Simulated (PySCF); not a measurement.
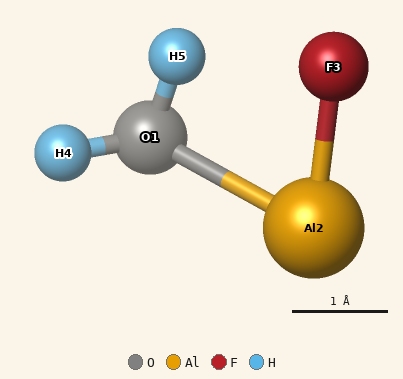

Fig. 1: The structure as given in the input (ball-and-stick view, seen at a tilt; atoms are numbered from 1 in the order of the input). Sticks mark near contacts.

Geometry relaxation of AlH$_{2}$OF

AlH$_{2}$OF, computed with RKS PBE0-D4/def2-TZVP, density fitting (PySCF 2.14.0).

### Output
```
relax step 1: E = -11389.746581 eV, largest force component 0.9443 eV/A
relax step 2: E = -11389.777947 eV, largest force component 0.2877 eV/A
relax step 3: E = -11389.786595 eV, largest force component 0.1237 eV/A
relax step 4: E = -11389.788536 eV, largest force component 0.3366 eV/A
relax step 5: E = -11389.790222 eV, largest force component 0.2002 eV/A
relax step 6: E = -11389.787579 eV, largest force component 0.4155 eV/A
relax step 7: E = -11389.789929 eV, largest force component 0.2545 eV/A
relax step 8: E = -11389.790492 eV, largest force component 0.2073 eV/A
relax step 9: E = -11389.792414 eV, largest force component 0.0662 eV/A
relax step 10: E = -11389.792668 eV, largest force component 0.1010 eV/A
relax step 11: E = -11389.792873 eV, largest force component 0.0432 eV/A
relax step 12: E = -11389.792934 eV, largest force component 0.0144 eV/A
relax step 13: E = -11389.792983 eV, largest force component 0.0102 eV/A
relax step 14: E = -11389.792998 eV, largest force component 0.0179 eV/A
relax step 15: E = -11389.793007 eV, largest force component 0.0200 eV/A
relax step 16: E = -11389.793015 eV, largest force component 0.0089 eV/A
relax step 17: E = -11389.793007 eV, largest force component 0.0130 eV/A
relax step 18: E = -11389.792994 eV, largest force component 0.0409 eV/A
relax step 19: E = -11389.793013 eV, largest force component 0.0072 eV/A
```

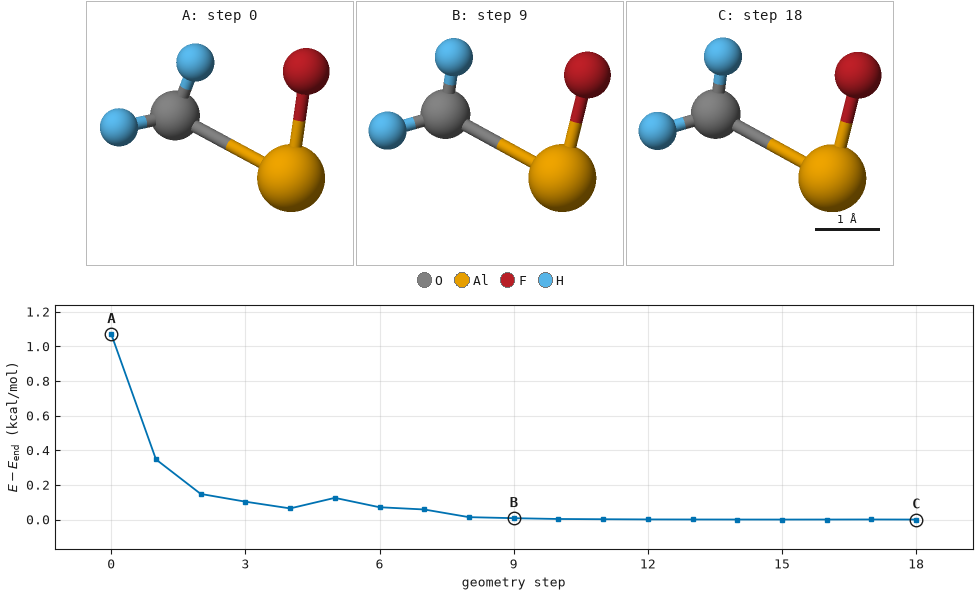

Fig. 2: Frames of the relaxation (ball-and-stick view, seen at a tilt) above the curves, on which the letters mark them (the first geometry is step 0 here and step 1 in the log).

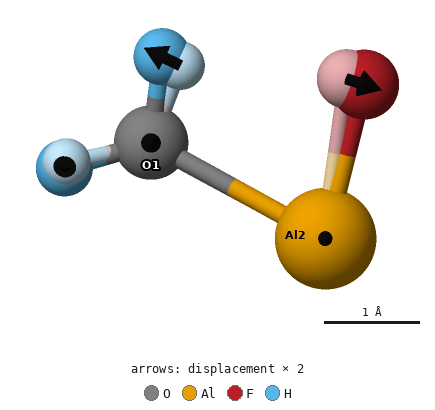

Fig. 3: Start (faint) and end (solid) with the displacements as black arrows, magnified 2 times (ball-and-stick view, seen at a tilt). The two geometries are laid on each other by the best rigid fit. H5 moves most after the best rigid fit: 0.22 Å. By element the largest moves are H 0.22 Å, F 0.20 Å, O 0.11 Å, Al 0.06 Å. Among the contacts that change: Al2–F3 1.742 → 1.699 Å, O1–H5 0.989 → 0.966 Å, O1–H4 0.978 → 0.962 Å. Among the angles that change: Al2–O1–H5 87.2° → 102.2°, Al2–O1–H4 120.9° → 127.3°, O1–Al2–F3 76.6° → 79.8°. Over 18 geometry steps the energy falls by 1.07 kcal/mol. Largest force component: 0.94 eV/Å at the start, 0.0073 eV/Å at the end. (Atoms are counted from 1 in the order of the input.)

```
Total energy -11389.793013 eV, <S^2> 0.0000
```

### Trajectory as extended XYZ (Å, eV, eV/Å), 19 frames, from step=1 to step=19
```
5
Properties=species:S:1:pos:R:3:forces:R:3 step=1 energy=-11389.74658
O    -0.7468   -0.3107   -0.2544    0.1782   0.9443  -0.2695
Al    0.3060   -0.8187    1.6431    0.3603   0.1472  -0.2503
F     1.5847   -0.2282    0.6184   -0.3016  -0.1825   0.3394
H    -1.4003    0.4167   -0.2874    0.4144  -0.5953   0.0401
H     0.1107    0.0656   -0.5731   -0.6518  -0.3127   0.1451
5
Properties=species:S:1:pos:R:3:forces:R:3 step=2 energy=-11389.77795
O    -0.7335   -0.2852   -0.2774   -0.0217  -0.1464   0.1237
Al    0.3340   -0.8133    1.6824   -0.1902  -0.0605   0.0577
F     1.5884   -0.2613    0.6874    0.2877   0.0541  -0.0566
H    -1.4157    0.3905   -0.2784   -0.0783   0.0844  -0.0550
H     0.0777    0.1004   -0.6355    0.0015   0.0711  -0.0658
5
Properties=species:S:1:pos:R:3:forces:R:3 step=3 energy=-11389.78659
O    -0.7227   -0.2693   -0.2495   -0.1237   0.0751   0.0559
Al    0.3146   -0.7926    1.6953   -0.0095  -0.0056   0.0039
F     1.6210   -0.2759    0.7304   -0.0005  -0.0063   0.0202
H    -1.4465    0.3642   -0.3316    0.1087  -0.1060   0.0145
H     0.0749    0.1315   -0.6209    0.0242   0.0474  -0.0933
5
Properties=species:S:1:pos:R:3:forces:R:3 step=4 energy=-11389.78854
O    -0.7202   -0.2360   -0.2241    0.3366   0.2094  -0.1879
Al    0.3077   -0.7781    1.7061    0.1168   0.0539  -0.1062
F     1.6410   -0.3030    0.7477   -0.1191  -0.0516   0.0945
H    -1.4540    0.3824   -0.3011   -0.0321  -0.0263   0.0174
H     0.0520    0.1623   -0.6678   -0.2999  -0.1827   0.1820
5
Properties=species:S:1:pos:R:3:forces:R:3 step=5 energy=-11389.79022
O    -0.6882   -0.2058   -0.2616   -0.1103   0.1275   0.0162
Al    0.2718   -0.8582    1.6760    0.1277   0.0717  -0.1138
F     1.6387   -0.2874    0.8254   -0.1421  -0.0678   0.0788
H    -1.4565    0.3794   -0.3108    0.2002  -0.1304  -0.0126
H     0.0704    0.2455   -0.6594   -0.0747  -0.0019   0.0290
5
Properties=species:S:1:pos:R:3:forces:R:3 step=6 energy=-11389.78758
O    -0.7026   -0.1716   -0.2492   -0.0358  -0.4155   0.2417
Al    0.2699   -0.8375    1.6774   -0.0469  -0.0233   0.0596
F     1.6463   -0.3772    0.7972   -0.0060   0.0124  -0.0466
H    -1.4291    0.4448   -0.3216   -0.2877   0.2214  -0.0147
H     0.0702    0.2210   -0.6558    0.3779   0.2052  -0.2369
5
Properties=species:S:1:pos:R:3:forces:R:3 step=7 energy=-11389.78993
O    -0.6982   -0.1994   -0.2170   -0.1241   0.2545  -0.0986
Al    0.3232   -0.7851    1.6914   -0.1877  -0.0682   0.1487
F     1.6587   -0.3373    0.7592    0.1762   0.0620  -0.1289
H    -1.4663    0.3819   -0.3131    0.1868  -0.1884   0.0617
H     0.0510    0.2211   -0.6641   -0.0482  -0.0589   0.0171
5
Properties=species:S:1:pos:R:3:forces:R:3 step=8 energy=-11389.79049
O    -0.6815   -0.1755   -0.2301    0.1526   0.0601  -0.0527
Al    0.2685   -0.7921    1.7040    0.2073   0.0688  -0.1661
F     1.6575   -0.3848    0.7892   -0.2046  -0.0632   0.1414
H    -1.4307    0.4240   -0.3022   -0.0083   0.0092  -0.0168
H     0.0790    0.2233   -0.6821   -0.1451  -0.0742   0.0949
5
Properties=species:S:1:pos:R:3:forces:R:3 step=9 energy=-11389.79241
O    -0.6845   -0.1711   -0.2291    0.0662  -0.0469   0.0218
Al    0.3002   -0.8372    1.6759   -0.0318  -0.0037   0.0096
F     1.6611   -0.3649    0.7775    0.0317   0.0034  -0.0166
H    -1.4387    0.4230   -0.2795   -0.0346   0.0368  -0.0181
H     0.0695    0.2457   -0.6681   -0.0294   0.0112   0.0053
5
Properties=species:S:1:pos:R:3:forces:R:3 step=10 energy=-11389.79267
O    -0.6712   -0.1620   -0.2202   -0.1010   0.0524   0.0096
Al    0.2943   -0.8175    1.6878   -0.0022  -0.0035   0.0115
F     1.6710   -0.3760    0.7954   -0.0105   0.0013  -0.0045
H    -1.4373    0.4178   -0.3016    0.0584  -0.0669   0.0206
H     0.0767    0.2577   -0.6636    0.0572   0.0175  -0.0345
5
Properties=species:S:1:pos:R:3:forces:R:3 step=11 energy=-11389.79287
O    -0.6653   -0.1552   -0.2149   -0.0097   0.0432  -0.0115
Al    0.2987   -0.8275    1.6874    0.0039   0.0022  -0.0013
F     1.6763   -0.3787    0.7998   -0.0099  -0.0024   0.0016
H    -1.4337    0.4219   -0.2839    0.0313  -0.0322   0.0043
H     0.0794    0.2693   -0.6622   -0.0139  -0.0102   0.0099
5
Properties=species:S:1:pos:R:3:forces:R:3 step=12 energy=-11389.79293
O    -0.6558   -0.1492   -0.2079   -0.0040   0.0105   0.0027
Al    0.2962   -0.8287    1.6966    0.0117   0.0052  -0.0088
F     1.6798   -0.3837    0.8159   -0.0144  -0.0047   0.0081
H    -1.4255    0.4246   -0.2787    0.0065  -0.0101  -0.0010
H     0.0886    0.2761   -0.6540    0.0015  -0.0004   0.0024
5
Properties=species:S:1:pos:R:3:forces:R:3 step=13 energy=-11389.79298
O    -0.6451   -0.1441   -0.1963   -0.0102   0.0039   0.0041
Al    0.2943   -0.8240    1.7106    0.0065   0.0022  -0.0050
F     1.6834   -0.3873    0.8355   -0.0055  -0.0014   0.0063
H    -1.4197    0.4220   -0.2750    0.0032  -0.0051  -0.0017
H     0.0977    0.2833   -0.6427    0.0066   0.0012  -0.0001
5
Properties=species:S:1:pos:R:3:forces:R:3 step=14 energy=-11389.79300
O    -0.6384   -0.1414   -0.1874   -0.0179  -0.0026   0.0064
Al    0.2888   -0.8182    1.7242    0.0014  -0.0004   0.0002
F     1.6831   -0.3848    0.8563    0.0003   0.0011   0.0037
H    -1.4164    0.4182   -0.2763    0.0018  -0.0027  -0.0009
H     0.1047    0.2869   -0.6320    0.0145   0.0056  -0.0055
5
Properties=species:S:1:pos:R:3:forces:R:3 step=15 energy=-11389.79301
O    -0.6337   -0.1398   -0.1804   -0.0200  -0.0049   0.0055
Al    0.2806   -0.8138    1.7371   -0.0035  -0.0021   0.0045
F     1.6801   -0.3779    0.8795    0.0039   0.0025   0.0010
H    -1.4150    0.4133   -0.2802    0.0047  -0.0024   0.0000
H     0.1106    0.2901   -0.6213    0.0142   0.0076  -0.0067
5
Properties=species:S:1:pos:R:3:forces:R:3 step=16 energy=-11389.79301
O    -0.6309   -0.1396   -0.1755   -0.0039  -0.0074   0.0010
Al    0.2691   -0.8134    1.7491   -0.0089  -0.0030   0.0087
F     1.6741   -0.3674    0.9064    0.0047   0.0027  -0.0030
H    -1.4150    0.4071   -0.2873    0.0046   0.0016   0.0001
H     0.1162    0.2931   -0.6094    0.0016   0.0058  -0.0023
5
Properties=species:S:1:pos:R:3:forces:R:3 step=17 energy=-11389.79301
O    -0.6281   -0.1405   -0.1714   -0.0025  -0.0046  -0.0017
Al    0.2563   -0.8168    1.7602   -0.0056  -0.0007   0.0050
F     1.6675   -0.3622    0.9320   -0.0013   0.0001  -0.0013
H    -1.4147    0.4005   -0.2935    0.0131  -0.0009   0.0009
H     0.1214    0.2954   -0.5981   -0.0066   0.0045   0.0009
5
Properties=species:S:1:pos:R:3:forces:R:3 step=18 energy=-11389.79299
O    -0.6282   -0.1440   -0.1691    0.0409  -0.0157  -0.0047
Al    0.2422   -0.8263    1.7692   -0.0017   0.0026  -0.0008
F     1.6582   -0.3607    0.9548   -0.0063  -0.0034   0.0008
H    -1.4137    0.3959   -0.2978   -0.0162   0.0178  -0.0024
H     0.1253    0.2948   -0.5865   -0.0201  -0.0041   0.0098
5
Properties=species:S:1:pos:R:3:forces:R:3 step=19 energy=-11389.79301
O    -0.6261   -0.1468   -0.1632    0.0012  -0.0073  -0.0010
Al    0.2292   -0.8221    1.7833    0.0012   0.0031  -0.0053
F     1.6510   -0.3654    0.9739   -0.0048  -0.0028   0.0055
H    -1.4121    0.3912   -0.2996   -0.0024   0.0044   0.0018
H     0.1286    0.2922   -0.5771    0.0008   0.0005   0.0016
```

The run was set up as follows.

### The input
```python
import json, numpy as np
from pyscf import gto, scf, dft, mp, cc
EV, BOHR = 27.211386245988, 0.529177210903
mol = gto.M(atom="""
O -0.746841 -0.310746 -0.254386
Al 0.305954 -0.818663 1.643113
F 1.584669 -0.228163 0.618412
H -1.400297 0.416697 -0.287375
H 0.110677 0.065566 -0.573105
""", basis="def2-tzvp", charge=0, spin=0, max_memory=4335, verbose=0)
def mean_field(mol, dm=None):
    mf = dft.RKS(mol, xc="pbe0").density_fit()
    mf.conv_tol = 1e-9; mf.grids.level = 4
    mf.kernel(dm0=dm)
    if not mf.converged: mf = mf.newton().run(mf.mo_coeff, mf.mo_occ)
    assert mf.converged
    return mf
def d4(mol):
    from pyscf.dispersion.dftd4 import DFTD4Dispersion
    real = gto.M(atom=[(mol.atom_pure_symbol(i), mol.atom_coord(i)) for i in range(5)], unit='B', charge=mol.charge, spin=None, basis='def2-svp', verbose=0)
    r = DFTD4Dispersion(real, xc="pbe0", atm=True).get_dispersion(grad=True); return r["energy"], r["gradient"]
def energy_and_gradient(mol, dm=None):
    mf = mean_field(mol, dm); e, g = d4(mol)
    return mf, (mf.e_tot + e) * EV, (mf.nuc_grad_method().kernel()[:5] + g) * EV / BOHR
out = {}
# rational-function steps on a BFGS-updated Hessian; the first Hessian (eV/A^2) comes from GFN2-xTB
H = np.load("h0.npy"); x = mol.atom_coords(unit="A").ravel(); dm = old = None; trust = 0.2; steps = []
for it in range(90):
    mol.set_geom_(x.reshape(-1, 3), unit="A"); mf, e, g = energy_and_gradient(mol, dm); g = g.ravel(); dm = mf.make_rdm1()
    print(f"relax step {it + 1}: E = {e:.6f} eV, largest force component {abs(g).max():.4f} eV/A", flush=True); steps.append([e, x.reshape(-1, 3).tolist(), (-g).reshape(-1, 3).tolist()])
    if abs(g).max() < 0.008: out['converged'] = True; break
    if old is not None:
        s, z = x - old[0], g - old[1]
        if s @ z > 1e-8: H = H + np.outer(z, z) / (s @ z) - np.outer(H @ s, H @ s) / (s @ H @ s)
        trust = max(0.03, trust / 2) if e > old[2] + 1e-4 else min(0.35, trust * 1.3)
    w, V = np.linalg.eigh(H); w = np.maximum(abs(w), 0.08); f = V.T @ g; M = np.diag(np.append(w, 0.0)); M[-1, :-1] = M[:-1, -1] = f
    dx = V @ (-f / (w - np.linalg.eigvalsh(M)[0])); big = np.linalg.norm(dx.reshape(-1, 3), axis=1).max(); dx *= min(1, trust / big)
    old = (x, g, e); x = x + dx
out.update(energy=e, forces=steps[-1][2], positions=steps[-1][1], steps=steps)
out['s2'] = mf.spin_square()[0]; out['nelec'] = mol.nelec
print(f"Total energy {out['energy']:.6f} eV, <S^2> {out['s2']:.4f}")
json.dump(out, open("out.json", "w"), default=float)
```

Launched with:
```bash
OMP_NUM_THREADS=2 python run.py
```

### Summary

- outcome: converged
- total energy: −11389.7930 eV
- largest force (length of the vector) at the end: 0.008 eV/Å
- hardware: 2 threads of AMD EPYC, 23 GiB of memory available, shared host
- wall time: 65 s (CPU time 2 min)
- peak memory: 1.1 GiB
